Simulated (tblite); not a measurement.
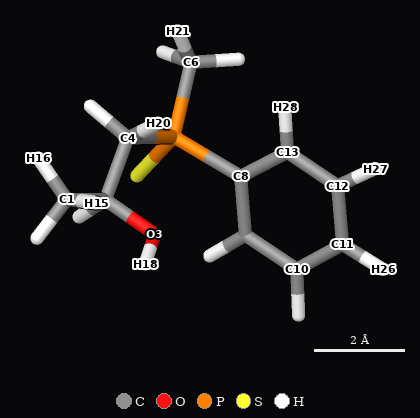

The structure as given in the input (stick view, seen at a tilt; atoms are numbered from 1 in the order of the input). Bond lengths as drawn: C–C 1.37 to 1.52 Å, C–H 1.07 to 1.13 Å, C–O 1.38 Å, C–P 1.78 to 1.81 Å, H–O 0.99 Å and P–S 1.73 Å.

**C10H15OPS: geometry relaxation**

- system: C10H15OPS, SMILES C[C@H](O)C[P@](C)(=S)c1ccccc1
- method: GFN2-xTB geometry optimisation, gas phase (tblite 0.8.0)

Input file
```
{"job": {"kind": "relax", "xc": "GFN2-xTB", "basis": "xTB"}, "charge": 0, "multiplicity": 1}
C      3.317300     1.232500    -0.188900
C      2.044200     0.531200    -0.645300
O      1.029200     1.464500    -0.558900
C      1.680300    -0.603100     0.278300
P      0.171800    -1.463300    -0.238900
C     -0.129500    -2.967700     0.688900
S      0.294400    -1.813300    -1.924900
C     -1.169600    -0.313800    -0.012900
C     -1.658600     0.326100    -1.155100
C     -2.719400     1.237400    -1.067300
C     -3.278500     1.493900     0.156900
C     -2.791600     0.847800     1.284000
C     -1.754100    -0.045300     1.205600
H      3.774200     1.730900    -1.046500
H      3.059000     2.013800     0.581200
H      4.059600     0.497000     0.216200
H      2.190400     0.143400    -1.651000
H      1.398500     2.373700    -0.651800
H      2.531100    -1.286700     0.400700
H      1.455000    -0.157500     1.288600
H      0.571900    -2.976300     1.552900
H     -1.178500    -3.026100     0.977600
H      0.142400    -3.825500     0.059500
H     -1.239100     0.131800    -2.141200
H     -3.063900     1.724700    -1.973200
H     -4.099700     2.191800     0.265700
H     -3.262900     1.093300     2.227900
H     -1.394800    -0.527900     2.086200
```

The first line tells a small driver script what to run in tblite; the rest is the geometry in Å.

Hardware: 1 CPU thread, shared host.

Command:
```bash
OMP_NUM_THREADS=1 python <driver script> task.json out
```

Output
```
step      E/eV     max force
  0   -1056.88191   14.176
  1   -1057.72679    6.568
  2   -1058.17398    4.191
  3   -1058.42063    2.732
  4   -1058.49714    1.100
  5   -1058.55713    0.511
  6   -1058.59598    0.351
  7   -1058.60539    0.344
  8   -1058.61893    0.205
  9   -1058.62915    0.304
 10   -1058.64017    0.281
 11   -1058.65151    0.236
 12   -1058.66315    0.187
 13   -1058.67324    0.225
 14   -1058.68223    0.192
 15   -1058.69109    0.185
 16   -1058.70022    0.194
 17   -1058.70926    0.193
 18   -1058.71843    0.209
 19   -1058.72846    0.215
 20   -1058.73874    0.178
 21   -1058.74709    0.140
 22   -1058.75313    0.161
 23   -1058.75842    0.167
 24   -1058.76367    0.155
 25   -1058.76743    0.181
 26   -1058.76194    0.822
 27   -1058.77110    0.101
 28   -1058.77229    0.080
 29   -1058.77580    0.150
 30   -1058.77746    0.111
 31   -1058.77921    0.091
 32   -1058.78046    0.090
 33   -1058.78227    0.079
 34   -1058.78439    0.097
 35   -1058.78669    0.104
 36   -1058.78907    0.088
 37   -1058.79187    0.091
 38   -1058.79503    0.108
 39   -1058.79759    0.129
 40   -1058.79944    0.152
 41   -1058.80104    0.093
 42   -1058.80339    0.081
 43   -1058.80499    0.087
 44   -1058.80688    0.079
 45   -1058.80814    0.080
 46   -1058.80965    0.073
 47   -1058.81163    0.076
 48   -1058.81403    0.091
 49   -1058.81613    0.099
 50   -1058.81777    0.093
 51   -1058.81916    0.070
 52   -1058.82019    0.098
 53   -1058.82142    0.091
 54   -1058.82254    0.078
 55   -1058.82409    0.070
 56   -1058.82544    0.060
 57   -1058.82734    0.070
 58   -1058.82889    0.079
 59   -1058.83026    0.066
 60   -1058.83163    0.062
 61   -1058.83292    0.069
 62   -1058.83396    0.067
 63   -1058.83485    0.071
 64   -1058.83601    0.064
 65   -1058.83706    0.072
 66   -1058.83849    0.087
 67   -1058.83963    0.069
 68   -1058.84056    0.052
 69   -1058.84137    0.054
 70   -1058.84219    0.056
 71   -1058.84301    0.074
 72   -1058.84383    0.076
 73   -1058.84467    0.062
 74   -1058.84565    0.058
 75   -1058.84688    0.056
 76   -1058.84764    0.052
 77   -1058.84865    0.063
 78   -1058.84993    0.075
 79   -1058.85138    0.080
 80   -1058.85272    0.075
 81   -1058.85396    0.071
 82   -1058.85512    0.105
 83   -1058.85682    0.108
 84   -1058.85880    0.097
 85   -1058.86071    0.054
 86   -1058.86133    0.048
 87   -1058.86221    0.053
 88   -1058.86278    0.054
 89   -1058.86346    0.047
 90   -1058.86394    0.045
 91   -1058.86434    0.039
 92   -1058.86462    0.046
 93   -1058.86491    0.046
 94   -1058.86511    0.029
 95   -1058.86529    0.027
 96   -1058.86548    0.029
 97   -1058.86574    0.053
 98   -1058.86607    0.065
 99   -1058.86648    0.067
100   -1058.86703    0.048
101   -1058.86772    0.049
102   -1058.86842    0.050
103   -1058.86897    0.052
104   -1058.86933    0.043
105   -1058.86965    0.041
106   -1058.87000    0.037
107   -1058.87056    0.039
108   -1058.87087    0.037
109   -1058.87124    0.032
110   -1058.87153    0.045
111   -1058.87187    0.041
112   -1058.87218    0.039
113   -1058.87251    0.048
114   -1058.87284    0.044
115   -1058.87313    0.029
116   -1058.87335    0.025
117   -1058.87353    0.026
118   -1058.87369    0.028
119   -1058.87387    0.026
120   -1058.87403    0.025
121   -1058.87419    0.024
122   -1058.87435    0.028
123   -1058.87453    0.028
124   -1058.87473    0.029
125   -1058.87492    0.025
126   -1058.87511    0.033
127   -1058.87529    0.033
128   -1058.87548    0.029
129   -1058.87566    0.021
130   -1058.87582    0.026
131   -1058.87601    0.035
132   -1058.87627    0.037
133   -1058.87655    0.037
134   -1058.87678    0.032
135   -1058.87694    0.025
136   -1058.87708    0.022
137   -1058.87724    0.023
138   -1058.87740    0.021
139   -1058.87752    0.025
140   -1058.87762    0.019
141   -1058.87773    0.020
142   -1058.87784    0.020
143   -1058.87794    0.018
144   -1058.87801    0.018
145   -1058.87807    0.016
146   -1058.87811    0.011
147   -1058.87815    0.013
148   -1058.87818    0.014
149   -1058.87820    0.012
150   -1058.87823    0.010
```

Trajectory as extended XYZ (Å, eV, eV/Å), 4 of the 151 frames kept, from step=0 to step=150
```
28
Properties=species:S:1:pos:R:3:forces:R:3 step=0 energy=-1056.88191
C     3.3173    1.2325   -0.1889    0.9590  -0.1220   0.6150
C     2.0442    0.5312   -0.6453    0.7830   0.2110   0.5480
O     1.0292    1.4645   -0.5589   -1.0310   1.3740  -0.3620
C     1.6803   -0.6031    0.2783    0.4230   0.2730   2.5030
P     0.1718   -1.4633   -0.2389   -0.7570   2.8100   9.8330
C    -0.1295   -2.9677    0.6889    0.7590  -0.6570   1.4240
S     0.2944   -1.8133   -1.9249    1.2030  -3.2890 -13.7370
C    -1.1696   -0.3138   -0.0129   -0.8550   0.8030  -0.3500
C    -1.6586    0.3261   -1.1551   -0.4740   0.3740  -0.0300
C    -2.7194    1.2374   -1.0673    0.8080  -0.5600  -0.5070
C    -3.2785    1.4939    0.1569   -0.2330   0.1300   0.3500
C    -2.7916    0.8478    1.2840   -0.5900   0.5060   0.2480
C    -1.7541   -0.0453    1.2056   -0.1310   0.1480   0.1570
H     3.7742    1.7309   -1.0465    0.0260   0.0340   0.1830
H     3.0590    2.0138    0.5812    0.4280  -0.9560  -0.5490
H     4.0596    0.4970    0.2162   -0.5730   0.8050  -0.2280
H     2.1904    0.1434   -1.6510   -0.1650  -0.0890  -0.4750
H     1.3985    2.3737   -0.6518   -0.3920  -0.8670  -0.1030
H     2.5311   -1.2867    0.4007   -0.2270  -0.1120  -0.1300
H     1.4550   -0.1575    1.2886    0.3730  -0.2410  -0.5580
H     0.5719   -2.9763    1.5529   -0.7200  -0.1770  -0.1040
H    -1.1785   -3.0261    0.9776    0.1430  -0.0890   0.1980
H     0.1424   -3.8255    0.0595   -0.1720   0.2900   0.0060
H    -1.2391    0.1318   -2.1412    0.0070  -0.0570   0.3800
H    -3.0639    1.7247   -1.9732   -0.0060  -0.0660   0.1900
H    -4.0997    2.1918    0.2657    0.0700  -0.0400  -0.0660
H    -3.2629    1.0933    2.2279    0.1420  -0.1890   0.0830
H    -1.3948   -0.5279    2.0862    0.2020  -0.2500   0.4800
28
Properties=species:S:1:pos:R:3:forces:R:3 step=50 energy=-1058.81777
C     3.4231    1.1760   -0.0607    0.0200   0.0050  -0.0150
C     2.1236    0.5482   -0.5621   -0.0090   0.0110   0.0220
O     1.0574    1.4779   -0.5682   -0.0300   0.0020  -0.0150
C     1.6685   -0.5834    0.3495    0.0080  -0.0140  -0.0030
P     0.1924   -1.3991   -0.4182   -0.0080   0.0310   0.0220
C    -0.1297   -2.8171    0.7234    0.0230   0.0330  -0.0390
S     0.4799   -1.9333   -2.2603   -0.0230   0.0280   0.0090
C    -1.2049   -0.2660   -0.1264   -0.0170  -0.0310   0.0300
C    -1.7897    0.3445   -1.2246    0.0050  -0.0280   0.0070
C    -2.8493    1.2145   -1.0470    0.0320   0.0030  -0.0120
C    -3.3290    1.4640    0.2284   -0.0080   0.0170  -0.0470
C    -2.7478    0.8492    1.3256    0.0050   0.0410  -0.0190
C    -1.6826   -0.0147    1.1529   -0.0200   0.0000   0.0070
H     3.7113    2.0160   -0.6892   -0.0350   0.0200  -0.0090
H     3.2888    1.5324    0.9594    0.0260   0.0020  -0.0440
H     4.2262    0.4446   -0.0847   -0.0120  -0.0130   0.0300
H     2.2666    0.1510   -1.5813    0.0500  -0.0460   0.0630
H     1.2036    2.1240   -1.2671    0.0120   0.0080   0.0210
H     2.4563   -1.3315    0.4591    0.0000  -0.0420  -0.0070
H     1.3971   -0.1800    1.3269    0.0050  -0.0020  -0.0160
H     0.2908   -2.6324    1.7111   -0.0550  -0.0410  -0.0240
H    -1.2045   -2.9859    0.7953    0.0490   0.0060  -0.0030
H     0.3334   -3.6984    0.2807    0.0250   0.0130   0.0520
H    -1.3952    0.1187   -2.2063   -0.0470   0.0390  -0.0160
H    -3.2924    1.7036   -1.9020   -0.0350  -0.0170   0.0090
H    -4.1597    2.1400    0.3659   -0.0080   0.0150   0.0200
H    -3.1195    1.0538    2.3195   -0.0100  -0.0200  -0.0100
H    -1.2355   -0.4892    2.0144    0.0580  -0.0200  -0.0150
28
Properties=species:S:1:pos:R:3:forces:R:3 step=100 energy=-1058.86703
C     3.4447    1.1924    0.0188    0.0110   0.0150   0.0040
C     2.2267    0.4677   -0.5464    0.0110  -0.0030  -0.0030
O     1.1216    1.3338   -0.7239   -0.0120  -0.0420   0.0210
C     1.7080   -0.6294    0.3694   -0.0190  -0.0030   0.0020
P     0.1951   -1.3112   -0.4565   -0.0280  -0.0170   0.0070
C    -0.1658   -2.7803    0.5979   -0.0280   0.0040  -0.0070
S     0.4672   -1.7728   -2.3186    0.0080   0.0060  -0.0130
C    -1.2069   -0.1932   -0.1144    0.0230   0.0010   0.0010
C    -1.9080    0.3144   -1.1986   -0.0040  -0.0200   0.0150
C    -2.9984    1.1409   -0.9941    0.0190  -0.0170   0.0040
C    -3.3925    1.4525    0.2971    0.0060  -0.0150  -0.0190
C    -2.6915    0.9431    1.3795   -0.0030   0.0140  -0.0030
C    -1.5938    0.1252    1.1807   -0.0270  -0.0030  -0.0300
H     3.7621    1.9775   -0.6651    0.0090  -0.0070   0.0130
H     3.2050    1.6451    0.9789   -0.0190  -0.0100  -0.0180
H     4.2667    0.4934    0.1502   -0.0150   0.0100   0.0010
H     2.4910    0.0054   -1.5107    0.0170   0.0040  -0.0140
H     1.2982    1.9339   -1.4549    0.0100   0.0300  -0.0210
H     2.4355   -1.4373    0.4742   -0.0050   0.0030   0.0190
H     1.4511   -0.2243    1.3481    0.0060   0.0210   0.0090
H    -0.2902   -2.5114    1.6441    0.0150  -0.0150   0.0030
H    -1.0775   -3.2512    0.2304    0.0120   0.0210  -0.0050
H     0.6580   -3.4849    0.4889   -0.0030  -0.0030  -0.0020
H    -1.5855    0.0475   -2.1969   -0.0160   0.0180   0.0300
H    -3.5389    1.5368   -1.8423   -0.0010  -0.0040   0.0390
H    -4.2490    2.0912    0.4634    0.0320  -0.0180  -0.0050
H    -3.0062    1.1847    2.3844    0.0150   0.0110   0.0110
H    -1.0475   -0.2624    2.0305   -0.0140   0.0180  -0.0380
28
Properties=species:S:1:pos:R:3:forces:R:3 step=150 energy=-1058.87823
C     3.3966    1.2356    0.0975   -0.0050  -0.0030  -0.0040
C     2.2641    0.4348   -0.5384   -0.0010  -0.0040   0.0010
O     1.1475    1.2457   -0.8544    0.0070  -0.0040   0.0030
C     1.6929   -0.6288    0.3870    0.0010  -0.0030   0.0050
P     0.2029   -1.2968   -0.4939    0.0060  -0.0030  -0.0010
C    -0.1850   -2.7918    0.5138   -0.0060   0.0010  -0.0010
S     0.5019   -1.7254   -2.3598   -0.0020  -0.0030  -0.0020
C    -1.2003   -0.1898   -0.1290    0.0040   0.0030  -0.0050
C    -1.9684    0.2627   -1.1905    0.0020   0.0010  -0.0010
C    -3.0528    1.0888   -0.9568   -0.0030  -0.0050  -0.0030
C    -3.3701    1.4604    0.3388    0.0020   0.0000  -0.0040
C    -2.6036    1.0053    1.3999   -0.0030  -0.0020   0.0000
C    -1.5192    0.1790    1.1704    0.0010  -0.0010   0.0010
H     3.7820    1.9715   -0.6055   -0.0090  -0.0020   0.0010
H     3.0331    1.7558    0.9809   -0.0020  -0.0010   0.0000
H     4.2078    0.5712    0.3825   -0.0040   0.0020   0.0030
H     2.6296   -0.0629   -1.4503    0.0020   0.0020  -0.0010
H     1.3567    1.8048   -1.6100   -0.0040   0.0060  -0.0040
H     2.4005   -1.4417    0.5604    0.0030  -0.0040  -0.0060
H     1.3964   -0.1840    1.3372    0.0000   0.0020   0.0040
H    -0.2696   -2.5635    1.5737    0.0010   0.0000   0.0020
H    -1.1242   -3.2091    0.1519    0.0040   0.0030   0.0010
H     0.6058   -3.5238    0.3518   -0.0030   0.0050   0.0020
H    -1.7013   -0.0404   -2.1937    0.0060   0.0070  -0.0030
H    -3.6494    1.4431   -1.7846   -0.0010  -0.0030   0.0030
H    -4.2163    2.1058    0.5243    0.0040   0.0010   0.0030
H    -2.8533    1.2960    2.4101    0.0000   0.0010   0.0060
H    -0.9248   -0.1750    2.0010    0.0020   0.0030   0.0020
```

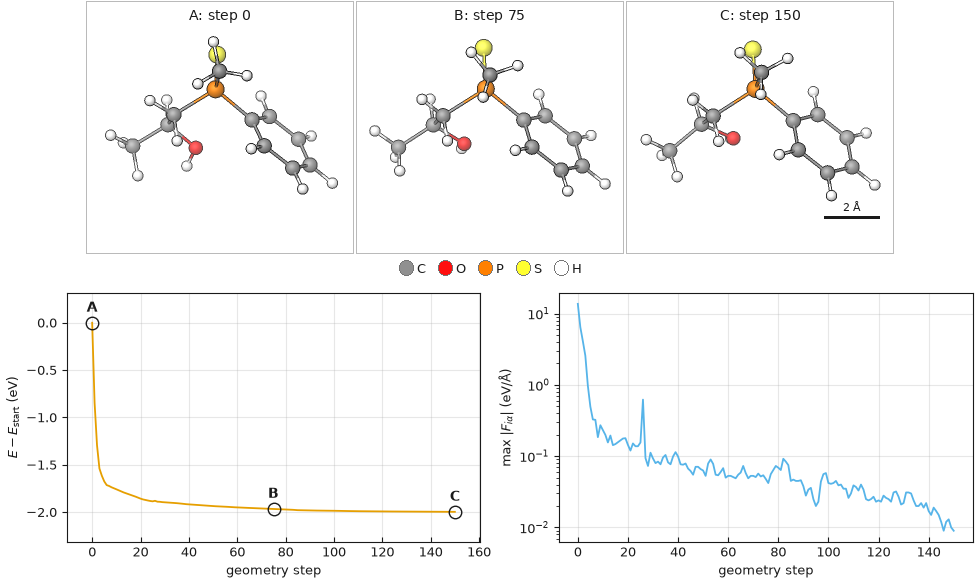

Frames of the relaxation (ball-and-stick view, seen at a tilt) above the curves, on which the letters mark them (steps are counted from 0).

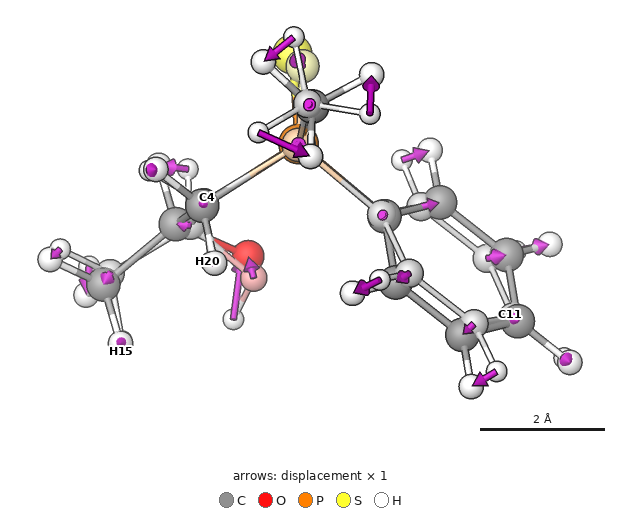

Start (faint) and end (solid) with the displacements as pink arrows, at true length (ball-and-stick view, seen at a tilt). The two geometries are laid on each other by the best rigid fit. The atom that moves furthest after the best rigid fit is H18 (1.11 Å). By element the largest moves are H 1.11 Å, S 0.49 Å, O 0.38 Å, C 0.38 Å, P 0.30 Å. Among the contacts that change: P5–S7 1.726 → 1.938 Å, P5–C6 1.793 → 1.844 Å, C4–P5 1.812 → 1.855 Å, P5–C8 1.781 → 1.824 Å. Among the angles that change: C4–P5–C6 113.0° → 101.6°, S7–P5–C8 108.0° → 116.5°, C6–P5–C8 110.4° → 102.8°. The energy falls by 1.996 eV in 150 geometry steps. Largest force component: 14 eV/Å at the start, 0.009 eV/Å at the end. (Atoms are counted from 1 in the order of the input.)

Results in brief

- outcome: converged
- total energy: −1058.8782 eV
- wall time: 3.2 s
- peak memory: 0.19 GiB

Hardware: one thread of Intel Xeon 6975P-C. The machine was shared with other jobs.
